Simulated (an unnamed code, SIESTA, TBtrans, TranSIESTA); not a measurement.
# two Ca(111) faces with their outer planes 4.4 Å apart: electron transport, part 3 of 4

A study of how the conductance of two Ca(111) faces with their outer planes 4.4 Å apart changes with the level of theory. The current runs along the third cell vector; the first and last atoms are layers of the leads.

SIESTA 5.4.2, TranSIESTA 5.4.2, TBtrans 5.4.2 and the unnamed code; PBE, numerical atomic orbitals (DZP), PseudoDojo norm-conserving files converted to PSML; other levels are named step by step (the session's first sound run).

So far, conductance (G₀): step 4 (T(E) at 0 V, case PBE, DZP) 0.731. Also open channels of the lead: step 4 1.20.

## 7. Transmission at zero bias

This step: PBE, numerical atomic orbitals (SZ), PseudoDojo norm-conserving files converted to PSML; open system by non-equilibrium Green functions (TBtrans 5.4.2).

Contents of TBT.fdf:

```
TS.Voltage 0 eV
%block TBT.k
  14 0 0 0.0
  0 14 0 0.0
  0 0 1 0.0
%endblock TBT.k
%block TBT.Contour.line
  from -1.02 eV to 1.02 eV
  delta 0.04 eV
  method mid-rule
%endblock TBT.Contour.line
TBT.T.Bulk true
TBT.DOS.Gf true
TBT.T.Eig 0
TBT.Elecs.Eta 0.0001 eV
%include DEV.fdf
```

Run with:

```sh
OMP_NUM_THREADS=1 mpirun -n 4 tbtrans TBT.fdf > sz.tbt0.out
```

The program printed:

```text
[set-up: chosen lines alone; mixer, timer, moment and ruler lines and repeats of a warning are left out throughout]
                           *  WELCOME TO TBtrans  *
reinit: Reading from file TBT.fdf
reinit: System Label: DEV
tbt: Number of transport k-points = 100
tbt: Electronic temperature (reference)             =  300.0000 K
tbt: No applied bias
tbt:           >> Electrodes <<
tbt: >> Left
tbt:   Chemical shift                               =    0.000000 eV
tbt:   Electronic temperature                       =  300.000000 K
tbt:   Electrode self-energy imaginary Eta          =  0.1000E-03 eV
tbt: >> Right
tbt:   Chemical shift                               =    0.000000 eV
tbt:   Electronic temperature                       =  300.000000 K
tbt:   Electrode self-energy imaginary Eta          =  0.1000E-03 eV
ts:              >> TBtrans contour <<
 Left principal cell is perfect!
 Right principal cell is perfect!
Region (6): [A]-device
  [ 4 -- 9 ]
  [ 1 -- 3 ]
  [ 4 -- 5 ]
  [ 10 -- 12 ]
  [ 8 -- 9 ]
Region (4): [TRI] device region
tbt: Estimated file size of DEV.TBT.nc: 1.232 MB
[...]
Currents (ensure entire Fermi function window):
Left -> Right, V [V] / I [A]:  0.00000     V /  0.00000     A
Left -> Right, V [V] / P [W]:  0.00000     V /  0.00000     W
```

The run finished with changed settings (basis = "SZ"); it serves as a test.

At this level the lead has no channel at the Fermi level, though it is a metal at the first level: this basis is too small to describe it, and what T shows is the broadening's floor.

## 8. The junction at zero bias, case energy shift 0.02 Ry

This step: PBE, numerical atomic orbitals (DZP), PseudoDojo norm-conserving files converted to PSML; open system by non-equilibrium Green functions (TranSIESTA 5.4.2).

Changed here: energy shift 0.02 Ry. The energy shift sets how far the orbitals reach: a smaller one gives longer tails, which matter for tunnelling. The electrode was run again at this level first.

Contents of DEV.fdf:

```
SystemLabel DEV
NumberOfAtoms 12
NumberOfSpecies 1
%block ChemicalSpeciesLabel
  1 20 Ca
%endblock ChemicalSpeciesLabel
LatticeConstant 1.0 Ang
%block LatticeVectors
  3.903229 0.000000 0.000000
  1.951615 3.380296 0.000000
  0.000000 0.000000 39.456708
%endblock LatticeVectors
AtomicCoordinatesFormat Ang
%block AtomicCoordinatesAndAtomicSpecies
  0.000000 0.000000 1.593487 1
  1.951615 1.126765 4.780460 1
  3.903229 2.253531 7.967434 1
  0.000000 0.000000 11.154407 1
  1.951615 1.126765 14.341381 1
  3.903229 2.253531 17.528354 1
  0.000000 0.000000 21.928354 1
  1.951615 1.126765 25.115328 1
  3.903229 2.253531 28.302301 1
  0.000000 0.000000 31.489275 1
  1.951615 1.126765 34.676248 1
  3.903229 2.253531 37.863222 1
%endblock AtomicCoordinatesAndAtomicSpecies
XC.Functional GGA
XC.Authors PBE
PAO.BasisSize DZP
PAO.EnergyShift 0.02 Ry
PAO.SplitNorm 0.15
Mesh.Cutoff 300 Ry
ElectronicTemperature 300 K
Spin non-polarized
MaxSCFIterations 200
SCF.MustConverge true
SCF.DM.Tolerance 0.002
SCF.H.Tolerance 0.03 eV
TS.SCF.DM.Tolerance 0.0001
TS.SCF.H.Tolerance 2.205e-04 Ry
SCF.Mixer.Method Pulay
SCF.Mixer.Weight 0.05
SCF.Mixer.History 10
WriteMullikenPop 1
%block kgrid.MonkhorstPack
  8 0 0 0.0
  0 8 0 0.0
  0 0 2 0.0
%endblock kgrid.MonkhorstPack
%block TS.Elecs
  Left
  Right
%endblock TS.Elecs
%block TS.Elec.Left
  HS ELEC.TSHS
  DM-init bulk
  chemical-potential Left
  semi-inf-direction -A3
  electrode-position 1
  bulk true
  Eta 0.0001 eV
  Out-of-core true
  tbt.Out-of-core false
%endblock TS.Elec.Left
%block TS.Elec.Right
  HS ELEC.TSHS
  DM-init bulk
  chemical-potential Right
  semi-inf-direction +A3
  electrode-position end -1
  bulk true
  Eta 0.0001 eV
  Out-of-core true
  tbt.Out-of-core false
%endblock TS.Elec.Right
%block TS.ChemPots
  Left
  Right
%endblock TS.ChemPots
%block TS.ChemPot.Left
  mu V/2
  contour.eq
    begin
      C-Left
      T-Left
    end
%endblock TS.ChemPot.Left
%block TS.Contour.C-Left
  part circle
  from -70.0 eV + V/2 to -10 kT + V/2
  points 40
  method g-legendre
%endblock TS.Contour.C-Left
%block TS.Contour.T-Left
  part tail
  from prev to inf
  points 10
  method g-fermi
%endblock TS.Contour.T-Left
%block TS.ChemPot.Right
  mu -V/2
  contour.eq
    begin
      C-Right
      T-Right
    end
%endblock TS.ChemPot.Right
%block TS.Contour.C-Right
  part circle
  from -70.0 eV - V/2 to -10 kT - V/2
  points 40
  method g-legendre
%endblock TS.Contour.C-Right
%block TS.Contour.T-Right
  part tail
  from prev to inf
  points 10
  method g-fermi
%endblock TS.Contour.T-Right
TS.Elecs.Neglect.Principal true
TS.Contours.Eq.Pole 2.5 eV
%block TS.Contours.nEq
  neq
%endblock TS.Contours.nEq
%block TS.Contour.nEq.neq
  part line
  from -|V|/2 - 5 kT to |V|/2 + 5 kT
  delta 0.02 eV
  method mid-rule
%endblock TS.Contour.nEq.neq
Diag.ParallelOverK true
SaveElectrostaticPotential true
DM.UseSaveDM true
SolutionMethod transiesta
TS.Voltage 0 eV
TS.SCF.dQ.Converge false
TS.Contours.nEq.Eta 0.005 eV
```

Run with:

```sh
OMP_NUM_THREADS=1 mpirun -n 4 siesta DEV.fdf > short.scf0.out
```

The program printed:

```text
[...]
initatomlists: Number of atoms, orbitals, and projectors:     12   108   216
siesta: k-grid: Number of k-points = 77
ts: Voltage                                         =    0.0000 Volts
Attempting to read DM, EDM from TSDE file... Failed...
Attempting to read DM from file... Failed...
InitMesh: MESH = 36 x 36 x 432 = 559872
[...]
iscf     Eharris(eV)        E_KS(eV)     FreeEng(eV)     dDmax    Ef(eV) dHmax(eV)
[...]
ts-scf:   10   -15284.191065   -15284.192249   -15284.192249  0.000168 -2.986615  0.270697
[...]
ts-scf:   12   -15284.174993   -15284.176010   -15284.176010  0.000129 -2.986615  0.000190
ts-q:    59.697    29.692     0.306    29.692     0.306  0.674E-03
ts-scf:   13   -15284.175957   -15284.175981   -15284.175981  0.000010 -2.986615  0.000393
[...]
SCF Convergence by DM+H criterion
max |DM_out - DM_in|         :     0.0000099774
max |H_out - H_in|      (eV) :     0.0003928960
     Q(TS) - Q(dev)          :     0.0006739466
SCF cycle converged after 13 iterations
Total charge                  [Q]  :    120.00067
Excess charge                [dQ]  :  6.73947E-04
siesta:         Total =  -12617.732483
siesta:         Fermi =      -2.986615
Job completed
```

The potential energy less E_F, planar mean oscillates, so the rows of the table below give means over windows of 3.2 Å about each position, cut where the curve ends. Its maxima inside the range that stand out by 2 % of the span (Å: eV): 3.2: 0.978, 6.3: 0.956, 9.6: 0.963, 12.8: 0.996, 15.9: 0.981, 19.7: 2.54, 23.6: 0.981, 26.8: 0.988, 29.9: 0.962, 33.1: 0.980, 36.4: 0.945. Its minima: 1.6: -15.2, 4.7: -15.2, 8.0: -15.0, 11.2: -15.0, 14.3: -15.2, 17.5: -15.5, 22.0: -15.1, 25.1: -15.2, 28.3: -15.3, 31.5: -15.3, 34.6: -15.1, 37.9: -15.2.

Electrostatic, planar mean. The potential energy less E_F, planar mean by z; means over each step:

```tsv
z (Å)	potential energy less E_F, planar mean (eV)
1.60	-4.63
4.80	-4.63
8.00	-4.63
11.20	-4.63
14.40	-4.60
17.60	-4.70
20.80	-3.39
24.00	-4.65
27.20	-4.63
30.40	-4.68
33.60	-4.67
36.80	-4.65
```

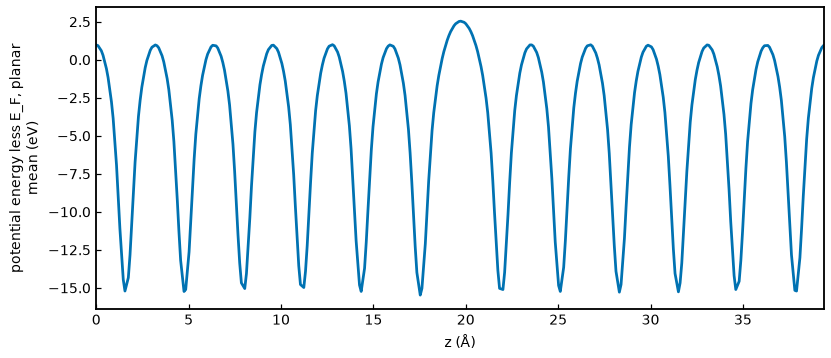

Potential energy less E_F, planar mean, plotted against z.

The open region is not held to a fixed charge; it ends 6.7e-4 electron over neutrality, which is small.

## 9. T(E) at 0 V, case energy shift 0.02 Ry

This step: PBE, numerical atomic orbitals (DZP), PseudoDojo norm-conserving files converted to PSML; open system by non-equilibrium Green functions (TBtrans 5.4.2).

TBT.fdf is that of step 7.

Run with:

```sh
OMP_NUM_THREADS=1 mpirun -n 4 tbtrans TBT.fdf > short.tbt0.out
```

The program printed:

```text
[set-up: chosen lines alone; mixer, timer, moment and ruler lines and repeats of a warning are left out throughout]
                           *  WELCOME TO TBtrans  *
reinit: Reading from file TBT.fdf
reinit: System Label: DEV
tbt: Number of transport k-points = 100
tbt: Electronic temperature (reference)             =  300.0000 K
tbt: No applied bias
tbt:           >> Electrodes <<
tbt: >> Left
tbt:   Chemical shift                               =    0.000000 eV
tbt:   Electronic temperature                       =  300.000000 K
[...]
tbt:   Chemical shift                               =    0.000000 eV
tbt:   Electronic temperature                       =  300.000000 K
tbt:   Electrode self-energy imaginary Eta          =  0.1000E-03 eV
ts:              >> TBtrans contour <<
 Left principal cell is perfect!
 Right principal cell is perfect!
Region (6): [A]-device
  [ 4 -- 9 ]
  [ 1 -- 3 ]
  [ 4 -- 5 ]
  [ 10 -- 12 ]
  [ 8 -- 9 ]
Region (4): [TRI] device region
tbt: Estimated file size of DEV.TBT.nc: 2.165 MB
[...]
Currents (ensure entire Fermi function window):
Left -> Right, V [V] / I [A]:  0.00000     V /  0.00000     A
Left -> Right, V [V] / P [W]:  0.00000     V /  0.00000     W
```

One spin. The transmission by energy, zero at the Fermi level:

```tsv
energy (eV)	transmission
-1.000	0.582
-0.800	0.625
-0.600	0.718
-0.400	0.733
-0.320	0.744
-0.200	0.714
0.000	0.758
0.040	0.791
0.200	0.702
0.400	0.743
0.600	0.665
0.800	0.814
1.000	0.914
```

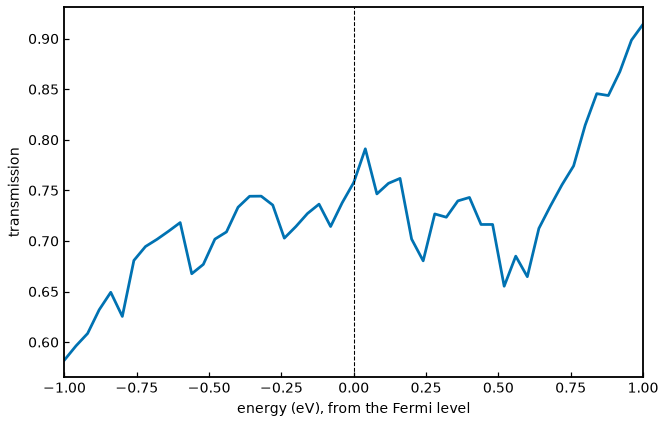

Transmission against energy.

The conductance is 0.756 G0, 3.5 % over that of the case PBE, DZP. Per area that is a resistance of 0.00225 Ω µm², or 0.872 fΩ m² once the contact resistance of the lead's 1.233 channels (thermal mean) is taken off.

## 10. Self-consistent junction, 0 V, case functional LDA

This step: LDA, numerical atomic orbitals (DZP), PseudoDojo norm-conserving files converted to PSML; open system by non-equilibrium Green functions (TranSIESTA 5.4.2).

Changed here: functional LDA. The functional moves the levels of the channel against the Fermi level. The electrode was run again at this level first.

Edit DEV.fdf of step 8 so:

```diff
@@ -27,6 +27,6 @@
 %endblock AtomicCoordinatesAndAtomicSpecies
-XC.Functional GGA
-XC.Authors PBE
+XC.Functional LDA
+XC.Authors PW92
 PAO.BasisSize DZP
-PAO.EnergyShift 0.02 Ry
+PAO.EnergyShift 0.01 Ry
 PAO.SplitNorm 0.15
```

Run with:

```sh
OMP_NUM_THREADS=1 mpirun -n 4 siesta DEV.fdf > lda.scf0.out
```

The program printed:

```text
[...]
initatomlists: Number of atoms, orbitals, and projectors:     12   108   216
siesta: k-grid: Number of k-points = 77
ts: Voltage                                         =    0.0000 Volts
Attempting to read DM, EDM from TSDE file... Failed...
Attempting to read DM from file... Failed...
InitMesh: MESH = 36 x 36 x 432 = 559872
[...]
iscf     Eharris(eV)        E_KS(eV)     FreeEng(eV)     dDmax    Ef(eV) dHmax(eV)
[...]
ts-scf:   10   -15241.077090   -15241.022679   -15241.022679  0.001459 -3.550387  0.051032
[...]
ts-scf:   12   -15240.972948   -15240.988081   -15240.988081  0.000432 -3.550387  0.006747
ts-q:    59.781    29.778     0.222    29.778     0.222  0.255E-02
ts-scf:   13   -15240.991143   -15240.989587   -15240.989587  0.000069 -3.550387  0.000214
[...]
SCF Convergence by DM+H criterion
max |DM_out - DM_in|         :     0.0000686596
max |H_out - H_in|      (eV) :     0.0002138283
     Q(TS) - Q(dev)          :     0.0025495975
SCF cycle converged after 13 iterations
Total charge                  [Q]  :    120.00255
Excess charge                [dQ]  :  2.54960E-03
siesta:         Total =  -12611.620842
siesta:         Fermi =      -3.550387
Job completed
```

The potential energy less E_F, planar mean oscillates, so the rows of the table below give means over windows of 3.2 Å about each position, cut where the curve ends. Its maxima inside the range that stand out by 2 % of the span (Å: eV): 3.2: 1.21, 6.3: 1.20, 9.6: 1.20, 12.8: 1.23, 15.9: 1.21, 19.7: 2.93, 23.6: 1.21, 26.8: 1.22, 29.9: 1.20, 33.1: 1.22, 36.4: 1.18. Its minima: 1.6: -15.0, 4.7: -15.0, 8.0: -14.8, 11.2: -14.7, 14.3: -15.0, 17.5: -15.3, 22.0: -14.9, 25.1: -15.0, 28.3: -15.0, 31.5: -15.0, 34.6: -14.8, 37.9: -15.0.

Electrostatic, planar mean. The potential energy less E_F, planar mean by z; means over each step:

```tsv
z (Å)	potential energy less E_F, planar mean (eV)
1.60	-4.41
4.80	-4.40
8.00	-4.39
11.20	-4.41
14.40	-4.37
17.60	-4.46
20.80	-3.09
24.00	-4.43
27.20	-4.41
30.40	-4.44
33.60	-4.44
36.80	-4.42
```

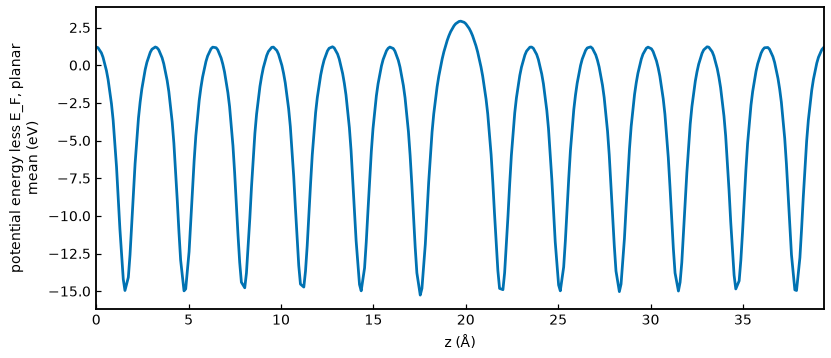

Potential energy less E_F, planar mean against z.

The open region is not held to a fixed charge; it ends 0.0026 electron over neutrality, which is small.

## 11. Transmission at zero bias, case functional LDA

This step: LDA, numerical atomic orbitals (DZP), PseudoDojo norm-conserving files converted to PSML; open system by non-equilibrium Green functions (TBtrans 5.4.2).

TBT.fdf is that of step 9.

Run with:

```sh
OMP_NUM_THREADS=1 mpirun -n 4 tbtrans TBT.fdf > lda.tbt0.out
```

The program printed:

```text
[set-up: chosen lines alone; mixer, timer, moment and ruler lines and repeats of a warning are left out throughout]
                           *  WELCOME TO TBtrans  *
reinit: Reading from file TBT.fdf
reinit: System Label: DEV
tbt: Number of transport k-points = 100
tbt: Electronic temperature (reference)             =  300.0000 K
tbt: No applied bias
tbt:           >> Electrodes <<
tbt: >> Left
tbt:   Chemical shift                               =    0.000000 eV
tbt:   Electronic temperature                       =  300.000000 K
[...]
tbt:   Chemical shift                               =    0.000000 eV
tbt:   Electronic temperature                       =  300.000000 K
tbt:   Electrode self-energy imaginary Eta          =  0.1000E-03 eV
ts:              >> TBtrans contour <<
 Left principal cell is perfect!
 Right principal cell is perfect!
Region (6): [A]-device
  [ 4 -- 9 ]
  [ 1 -- 3 ]
  [ 4 -- 5 ]
  [ 10 -- 12 ]
  [ 8 -- 9 ]
Region (4): [TRI] device region
tbt: Estimated file size of DEV.TBT.nc: 2.166 MB
[...]
Currents (ensure entire Fermi function window):
Left -> Right, V [V] / I [A]:  0.00000     V /  0.00000     A
Left -> Right, V [V] / P [W]:  0.00000     V /  0.00000     W
```

One spin. Transmission against energy, zero at the Fermi level:

```tsv
energy (eV)	transmission
-1.000	0.538
-0.880	0.569
-0.760	0.610
-0.640	0.673
-0.560	0.695
-0.520	0.645
-0.400	0.705
-0.320	0.736
-0.280	0.717
-0.160	0.708
-0.040	0.723
0.000	0.759
0.040	0.785
0.080	0.797
0.160	0.758
0.280	0.706
0.400	0.752
0.520	0.733
0.640	0.735
0.760	0.824
0.880	0.852
1.000	0.947
```

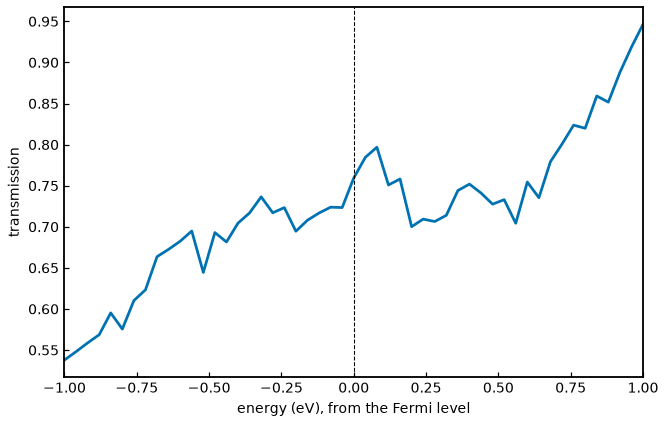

Transmission, plotted against energy.

The conductance is 0.756 G0, 3.4 % over that of the case PBE, DZP. Per area that is a resistance of 0.00225 Ω µm², or 0.880 fΩ m² once the contact resistance of the lead's 1.240 channels (thermal mean) is taken off.

## 12. The junction at zero bias, case periodic cell

This step: PBE, numerical atomic orbitals (DZP), PseudoDojo norm-conserving files converted to PSML; periodic run of the junction (SIESTA 5.4.2).

Changed here: periodic cell. A periodic run needs no contour and no self-energies in its cycle; at zero bias it agrees with the open one where the leads screen well.

Edit DEV.fdf of step 10 so:

```diff
@@ -27,4 +27,4 @@
 %endblock AtomicCoordinatesAndAtomicSpecies
-XC.Functional LDA
-XC.Authors PW92
+XC.Functional GGA
+XC.Authors PBE
 PAO.BasisSize DZP
@@ -37,6 +37,4 @@
 SCF.MustConverge true
-SCF.DM.Tolerance 0.002
-SCF.H.Tolerance 0.03 eV
-TS.SCF.DM.Tolerance 0.0001
-TS.SCF.H.Tolerance 2.205e-04 Ry
+SCF.DM.Tolerance 0.0001
+SCF.H.Tolerance 0.001 eV
 SCF.Mixer.Method Pulay
@@ -134,5 +132,3 @@
 DM.UseSaveDM true
-SolutionMethod transiesta
-TS.Voltage 0 eV
-TS.SCF.dQ.Converge false
-TS.Contours.nEq.Eta 0.005 eV
+SolutionMethod diagon
+TS.HS.Save true
```

Run with:

```sh
OMP_NUM_THREADS=1 mpirun -n 4 siesta DEV.fdf > periodic.scf0.out
```

The program printed:

```text
[...]
initatomlists: Number of atoms, orbitals, and projectors:     12   108   216
siesta: k-grid: Number of k-points = 77
Attempting to read DM from file... Failed...
InitMesh: MESH = 36 x 36 x 432 = 559872
[...]
iscf     Eharris(eV)        E_KS(eV)     FreeEng(eV)     dDmax    Ef(eV) dHmax(eV)
[...]
scf:   14   -12624.966535   -12624.966533   -12624.982563  0.000462 -3.065850  0.006755
   scf:   15   -12624.966530   -12624.966532   -12624.982565  0.000223 -3.066268  0.002436
   scf:   16   -12624.966530   -12624.966531   -12624.982565  0.000116 -3.066472  0.001566
   scf:   17   -12624.966531   -12624.966531   -12624.982566  0.000041 -3.066507  0.000924
[...]
SCF Convergence by DM+H criterion
max |DM_out - DM_in|         :     0.0000407906
max |H_out - H_in|      (eV) :     0.0009240614
SCF cycle converged after 17 iterations
siesta:         Total =  -12624.966531
siesta:         Fermi =      -3.066507
Job completed
```

The potential energy less E_F, planar mean oscillates, so the rows of the table below give means over windows of 3.2 Å about each position, cut where the curve ends. Its maxima inside the range that stand out by 2 % of the span (Å: eV): 3.2: 1.02, 6.3: 0.975, 9.6: 0.994, 12.8: 1.03, 15.9: 1.01, 19.7: 2.81, 23.6: 1.01, 26.8: 1.02, 29.9: 0.994, 33.1: 0.998, 36.4: 0.987. Its minima: 1.6: -15.2, 4.7: -15.2, 8.0: -15.1, 11.2: -15.0, 14.3: -15.3, 17.5: -15.5, 22.0: -15.2, 25.1: -15.3, 28.3: -15.3, 31.5: -15.3, 34.6: -15.1, 37.9: -15.2.

Electrostatic, planar mean. The potential energy less E_F, planar mean by z; means over each step:

```tsv
z (Å)	potential energy less E_F, planar mean (eV)
1.60	-4.63
4.80	-4.62
8.00	-4.63
11.20	-4.63
14.40	-4.59
17.60	-4.67
20.80	-3.27
24.00	-4.65
27.20	-4.62
30.40	-4.68
33.60	-4.67
36.80	-4.64
```

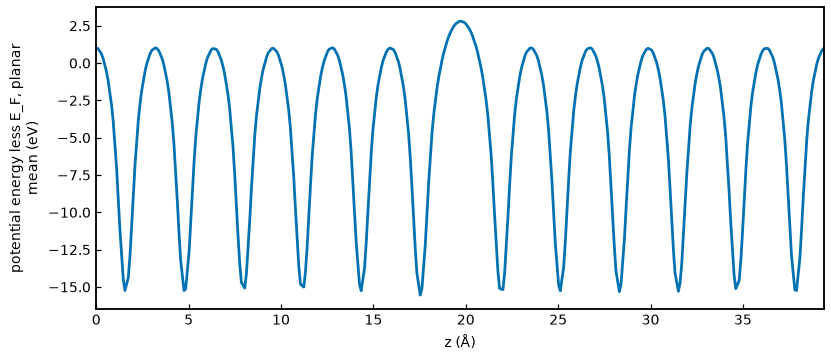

Potential energy less E_F, planar mean against z.

Counted from each run's Fermi level, the end layer's on-site energies lie 0.018 eV from those of the bulk electrode, a small step on average.

(Part 3 of 4 ends here.)

[Logs are printed without paths, hosts, clocks, repeated set-up lines and the standing remarks that a program may print on its own settings, such as how far it seeks lower states.]

[Hosts, paths, dates, database ids (printed as entryN), source tags and the programs' standing remarks are cut or masked in the printed files.]

[The hand estimate by Mott's formula is printed only where it lies within 25 % of the full integral.]
